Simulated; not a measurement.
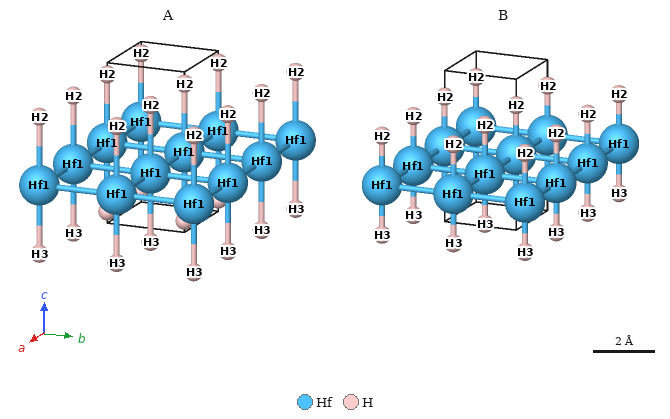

Two geometries of crystalline HfH$_{2}$ (a generated structure, set up in P4/mmm) (coarse preliminary run), drawn at one scale. One is the start of a relaxation, the other its converged end. Style: ball-and-stick. Shown: the cell of the calculation, repeated 3 × 2 × 1 with one cell outlined, slightly off an axis.

The calculation used an electronic-structure code, DFT PBE, scalar-relativistic, plane waves, PAW. Set-up: plane-wave cutoff 420 eV; k-point mesh 6 × 6 × 4; occupations gaussian; smearing width 0.1 eV; no spin polarisation; cell and atoms relaxed; force threshold 0.04 eV/Å; at most 70 steps.

Which of the two is the end point?

Structure A is the relaxed one. The energy falls by 592 meV per atom in 7 accepted moves (8 points after the start). The largest force component goes from 2.5 to 0.021 eV/Å. The pressure goes from 26.86 to 0.26 GPa. The SCF was repeated once at an unchanged geometry on a basis and grid sized afresh for the cell, which shifted the energy by 4.1 meV per atom at most. The largest moves relative to the cell, 0.55 Å, are those of H2 and H3. H3 goes along −c. Hf stays in place. Cell: a = b 2.600 → 2.811 Å (+8.1 %), c 5.227 → 5.557 Å (+6.3 %). Volume +24.3 %. Some distances before and after: H2–H3 1.795 → 0.810 Å, Hf1–H2 1.716 → 2.374 Å, Hf1–Hf1 2.600 → 2.811 Å. The space group stays P4/mmm (No. 123). Cost: 14 s on 1 thread of Intel(R) Xeon(R) Platinum 8259CL CPU @ 2.50GHz (Skylake/Cascade Lake), with other jobs on the host, peak memory 0.37 GiB.

Limits of the set-up: the k-point mesh is coarse for a cell with partly filled bands.
